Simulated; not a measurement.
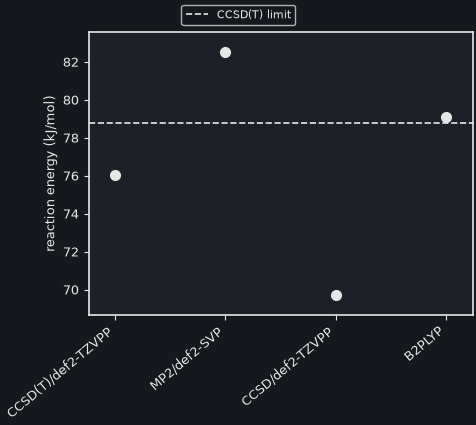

Electronic reaction energy of GeSiH₄O ([SiH3][O][GeH]) [singlet] + H₂ ([H][H]) → GeH₂ ([GeH2]) [singlet] + SiH₄O (O[SiH3]) (SMILES in brackets) at several levels (functionals in def2-TZVPP unless a basis is named), isolated molecules at PBE0-D4 triple-zeta geometries, minima by their frequencies, no zero-point or thermal terms. The line is frozen-core CCSD(T) at the basis limit (MP2 extrapolated from triple and quadruple zeta, plus CCSD(T) less MP2 in a smaller set). B2PLYP holds a correlation term that converges slowly with the basis, so part of the distance to the limit is basis error. No dispersion term is added to B2PLYP. The distance of CCSD(T)/def2-TZVPP, MP2/def2-SVP and CCSD/def2-TZVPP to the limit includes basis error.

Q: Which level comes closest to the line (CCSD(T) limit), and which misses most?

A: Closest B2PLYP (79.1 kJ/mol), against 78.8 kJ/mol; farthest CCSD/def2-TZVPP (69.7 kJ/mol).

Q: What range do the values span, the line included?

A: From 69.7 kJ/mol (CCSD/def2-TZVPP) to 82.5 kJ/mol (MP2/def2-SVP).

Note: no scalar relativity up to krypton; outer-core shells are correlated without core-valence functions, which makes the correlated values less sure.
